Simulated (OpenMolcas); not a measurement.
**Si2H6O: single-point calculation (part 1 of 2)**

Si2H6O, computed with CASPT2/cc-pVDZ (OpenMolcas 26.06).

A bond length was changed on purpose from its optimised value.

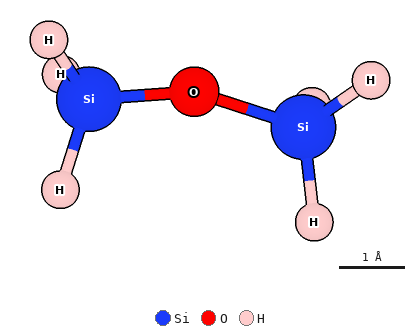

**Figure 1.** The structure as given in the input (ball-and-stick view, seen at a tilt).

## Input
```
&GATEWAY
BasLib=$CurrDir
Coord
9
angstrom
Si      -0.880661       1.196907      -1.020638
O        0.425550       0.090990      -0.245380
Si       0.775570      -1.038810       0.881750
H       -1.957641       0.370827      -1.626778
H       -0.231011       2.016667      -2.071338
H       -1.476541       2.087007       0.010212
H        2.224270      -1.343130       0.800010
H       -0.009310      -2.275600       0.628780
H        0.448290      -0.527870       2.238910
Basis=cc-pVDZ
Group=NoSym
&SEWARD
&RASSCF
FileOrb=$CurrDir/step2.RasOrb
Spin=1
Nactel=2 0 0
Inactive=20
Ras2=2
OrbListing=Few
OrbAppear=Compact
&CASPT2
IPEA=0
Imaginary=0.1
Frozen=11
```

Hardware: 1 thread of Arm Neoverse V1, 24 GiB of memory available, shared host.

Launch command:
```bash
export MOLCAS_MEM=1860
pymolcas step4.inp > step4.log
```

## Log
```
--- Start Module: gateway ---

                                              &GATEWAY

                       available to each process: 1.9 GB of memory, 1 thread

 Basis Set     1 Label: SI.CC-PVDZ
 Basis set is read from library:.
 basistype.tbl is not found

 Basis Set     2 Label: O.CC-PVDZ
 Basis set is read from library:.
 basistype.tbl is not found

 Basis Set     3 Label: SI.CC-PVDZ
 Basis set is read from library:.
 basistype.tbl is not found

 Basis Set     4 Label: H.CC-PVDZ
 Basis set is read from library:.
 basistype.tbl is not found

++    Symmetry information:
      ---------------------

                    Character Table for C1

                             E
                    a        1  x, y, xy, Rz, z, xz, Ry, yz, Rx, I
--

++    Basis set information:
      ----------------------

      Basis set label: SI.CC-PVDZ.........

      Electronic valence basis set:
      ------------------
      Associated Effective Charge  14.000000 au
      Associated Actual Charge     14.000000 au
      Nuclear Model: Point charge

      Shell  nPrim  nBasis  Cartesian Spherical Contaminant
         s      12       4        X
         p       8       3        X
         d       1       1                 X

      Basis set label: O.CC-PVDZ.........

      Electronic valence basis set:
      ------------------
      Associated Effective Charge   8.000000 au
      Associated Actual Charge      8.000000 au
      Nuclear Model: Point charge

      Shell  nPrim  nBasis  Cartesian Spherical Contaminant
         s       9       3        X
         p       4       2        X
         d       1       1                 X

      Basis set label: SI.CC-PVDZ.........

      Electronic valence basis set:
      ------------------
      Associated Effective Charge  14.000000 au
      Associated Actual Charge     14.000000 au
      Nuclear Model: Point charge

      Shell  nPrim  nBasis  Cartesian Spherical Contaminant
         s      12       4        X
         p       8       3        X
         d       1       1                 X

      Basis set label: H.CC-PVDZ.........

      Electronic valence basis set:
      ------------------
      Associated Effective Charge   1.000000 au
      Associated Actual Charge      1.000000 au
      Nuclear Model: Point charge

      Shell  nPrim  nBasis  Cartesian Spherical Contaminant
         s       4       2        X
         p       1       1        X
--

++    Molecular structure info:
      -------------------------

                    ************************************************
                    **** Cartesian Coordinates / bohr, angstrom ****
                    ************************************************

     Center  Label                x              y              z                     x              y              z
        1      SI1             -1.664208       2.261826      -1.928726             -0.880661       1.196907      -1.020638
        2      O2               0.804173       0.171946      -0.463701              0.425550       0.090990      -0.245380
        3      SI3              1.465615      -1.963066       1.666266              0.775570      -1.038810       0.881750
        4      H4              -3.699405       0.700761      -3.074165             -1.957641       0.370827      -1.626778
        5      H5              -0.436548       3.810948      -3.914262             -0.231011       2.016667      -2.071338
        6      H6              -2.790258       3.943872       0.019298             -1.476541       2.087007       0.010212
        7      H7               4.203261      -2.538148       1.511800              2.224270      -1.343130       0.800010
        8      H8              -0.017593      -4.300261       1.188222             -0.009310      -2.275600       0.628780
        9      H9               0.847145      -0.997530       4.230927              0.448290      -0.527870       2.238910

                    ***************************************
                    *    InterNuclear Distances / bohr    *
                    ***************************************

               1 SI1           2 O2            3 SI3           4 H4            5 H5            6 H6
    1 SI1      0.000000
    2 O2       3.550606        0.000000
    3 SI3      6.369418        3.087482        0.000000
    4 H4       2.809089        5.232245        7.499673        0.000000
    5 H5       2.801657        5.166052        8.252258        4.585332        0.000000
    6 H6       2.809282        5.232652        7.464374        4.573163        4.585904        0.000000
    7 H7       8.324912        4.775041        2.801658        9.694006        9.554108        9.651603
    8 H8       7.449006        4.837849        2.809076        7.532191        9.591797        8.776091
    9 H9       7.407538        4.838290        2.809315        8.770387        9.545335        7.442175

               7 H7            8 H8            9 H9
    7 H7       0.000000
    8 H8       4.585342        0.000000
    9 H9       4.585921        4.573167        0.000000

                    *******************************************
                    *    InterNuclear Distances / angstrom    *
                    *******************************************

               1 SI1           2 O2            3 SI3           4 H4            5 H5            6 H6
    1 SI1      0.000000
    2 O2       1.878900        0.000000
    3 SI3      3.370551        1.633825        0.000000
    4 H4       1.486506        2.768785        3.968656        0.000000
    5 H5       1.482573        2.733757        4.366907        2.426453        0.000000
    6 H6       1.486608        2.769000        3.949977        2.420014        2.426756        0.000000
    7 H7       4.405354        2.526843        1.482573        5.129847        5.055816        5.107409
    8 H8       3.941844        2.560080        1.486499        3.985864        5.075760        4.644107
    9 H9       3.919900        2.560313        1.486625        4.641089        5.051174        3.938229

               7 H7            8 H8            9 H9
    7 H7       0.000000
    8 H8       2.426458        0.000000
    9 H9       2.426765        2.420016        0.000000

                    **************************************
                    *    Valence Bond Angles / degree    *
                    **************************************
                          Atom centers                 Phi
                      4 H4       1 SI1      5 H5       109.62
                      4 H4       1 SI1      6 H6       108.97
                      5 H5       1 SI1      6 H6       109.63
                      7 H7       3 SI3      8 H8       109.62
                      7 H7       3 SI3      9 H9       109.63
                      8 H8       3 SI3      9 H9       108.97
--

            Nuclear Potential Energy            151.32413902 au

--- Stop Module: gateway /rc=_RC_ALL_IS_WELL_ ---

--- Start Module: seward ---

                                              &SEWARD

                       available to each process: 1.9 GB of memory, 1 thread

               SEWARD will generate:
                  Multipole Moment integrals up to order  2
                  Kinetic Energy integrals
                  Nuclear Attraction integrals (point charge)
                  One-Electron Hamiltonian integrals
                  Velocity integrals
                  Orbital angular momentum around (  0.0692   0.1504  -0.1897 )
                  Velocity quadrupole around (  0.0692   0.1504  -0.1897 )
                  Two-Electron Repulsion integrals

                   Integrals are discarded if absolute value <: 1.00E-14
                   Integral cutoff threshold is set to       <: 1.00E-16

            Nuclear Potential Energy            151.32413902 au

      Basis set specifications :
      Symmetry species         a
      Basis functions           80

--- Stop Module: seward /rc=_RC_ALL_IS_WELL_ ---
--- Module seward spent 1 second ---

--- Start Module: rasscf ---

                                              &RASSCF

                       available to each process: 1.9 GB of memory, 1 thread

      Header of the ONEINT file:
      --------------------------

      OrdInt status: non-squared

      Cartesian coordinates in angstrom:
      -----------------------------------------------------
      No.  Label        X            Y            Z
      -----------------------------------------------------
       1   SI1       -0.88066100   1.19690700  -1.02063800
       2   O2         0.42555000   0.09099000  -0.24538000
       3   SI3        0.77557000  -1.03881000   0.88175000
       4   H4        -1.95764100   0.37082700  -1.62677800
       5   H5        -0.23101100   2.01666700  -2.07133800
       6   H6        -1.47654100   2.08700700   0.01021200
       7   H7         2.22427000  -1.34313000   0.80001000
       8   H8        -0.00931000  -2.27560000   0.62878000
       9   H9         0.44829000  -0.52787000   2.23891000
      -----------------------------------------------------
      Nuclear repulsion energy =  151.32413902

++    Wave function specifications:
      -----------------------------

      Number of closed shell electrons          40
      Number of electrons in active shells       2
      Max number of holes in RAS1 space          0
      Max nr of electrons in RAS3 space          0
      Number of inactive orbitals               20
      Number of active orbitals                  2
      Number of secondary orbitals              58
      Spin quantum number                      0.0
      State symmetry                             1
--

++    Orbital specifications:
      -----------------------

      Symmetry species                           1
                                                 a
      Frozen orbitals                            0
      Inactive orbitals                         20
      Active orbitals                            2
      RAS1 orbitals                              0
      RAS2 orbitals                              2
      RAS3 orbitals                              0
      Secondary orbitals                        58
      Deleted orbitals                           0
      Number of basis functions                 80
--

++    CI expansion specifications:
      ----------------------------

      Number of CSFs                             3
      Number of spin combinations                3
      Number of determinants                     4
      Number of root(s) required                 1
      Root chosen for geometry opt.              1
      CI root used                               1

      highest root included in the CI            1
      max. size of the explicit Hamiltonian      3
--

++    Optimization specifications:
      ----------------------------

      RASSCF algorithm: Conventional
      Maximum number of macro iterations       200
      Maximum number of SX iterations          100
      Threshold for RASSCF energy            1.000E-08
      Threshold for max MO rotation          1.000E-01
      Threshold for max BLB element          1.000E-04
      Level shift parameter                  5.000E-01
      Make Quasi-Newton update
--

      The MO-coefficients are taken from the file:
      step2.RasOrb
      Title: RASSCF average (pseudo-natural) orbitals

      Total molecular charge    0.00

      ************************************************************************************************************************
      *                                            Wave function control section                                             *
      ************************************************************************************************************************

                                         RASSCF iterations: Energy and convergence statistics
                                         ----------------------------------------------------

          iter iter root      energy       change     param      element    value   shift minimum  type update hh:mm:ss
 Nr of preliminary CI iterations:   1
        1   1    5    1  -656.28398087    0.00E+00  -7.11E-06   15  54 1 -7.39E-06   0.00   0.00    SX    NO    0:00:00
        2   1    4    1  -656.28398087   -2.20E-10  -3.64E-06   16  55 1 -3.50E-06   0.00   0.00    SX    NO    0:00:00
        3   1    4    1  -656.28398087   -2.50E-12  -2.06E-06   15  54 1 -3.41E-06   0.00   0.00    SX    NO    0:00:00
        4   1    4    1  -656.28398087   -2.88E-11  -1.71E-06   16  55 1 -2.08E-06   0.00   0.00    SX    NO    0:00:00
      Convergence after  4 iterations
        5   1    4    1  -656.28398087    1.93E-12  -1.71E-06   16  55 1  1.82E-06   0.00   0.00    SX    NO    0:00:00

      ************************************************************************************************************************
                                                      Wave function printout:
                       occupation of active orbitals, and spin coupling of open shells (u,d: Spin up or down)
      ************************************************************************************************************************

      Note: transformation to natural orbitals
      has been made, which may change the order of the CSFs.

      printout of CI-coefficients larger than  0.05 for root  1
      energy=    -656.283981
      conf/sym  11     Coeff  Weight
             1  20   0.99492 0.98986
             3  02  -0.10068 0.01014

      Natural orbitals and occupation numbers for root  1
      sym 1:   1.979727   0.020273

      ************************************************************************************************************************
      *                                                    Final results                                                     *
      ************************************************************************************************************************
```

Timing: the OpenMolcas run behind this (9 atoms in its input) took 5.4 s of wall time on one thread of Arm Neoverse V1. The machine was shared with other jobs, which can slow a run.
